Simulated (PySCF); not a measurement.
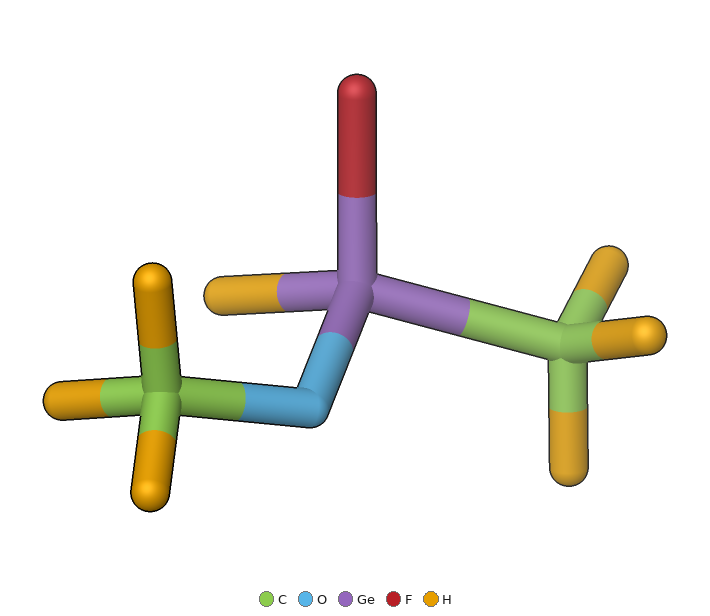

A stick model of a molecule.

The geometry was computed by an optimisation with PBE0-D3(BJ)/def2-SVP. No frequency run is at hand to confirm it as a minimum.

What is the molecular formula?

C2H7FGeO, 12 atoms: 2 carbon, 7 hydrogen, 1 fluorine, 1 germanium and 1 oxygen.

What is its SMILES?

C[O][Ge@H]([CH3])[F]

How many bonds of each kind are drawn?

6 C–H, 1 C–O, 1 Ge–O, 1 C–Ge, 1 F–Ge, 1 Ge–H.

Which point group does it belong to?

C1.

Time and hardware: the PBE0-D3(BJ)/def2-SVP geometry optimisation behind this (12 atoms in its input) took 2.6 min of wall time on one thread of Arm Neoverse V2, with a peak memory of 0.51 GiB. The host was shared with other jobs.
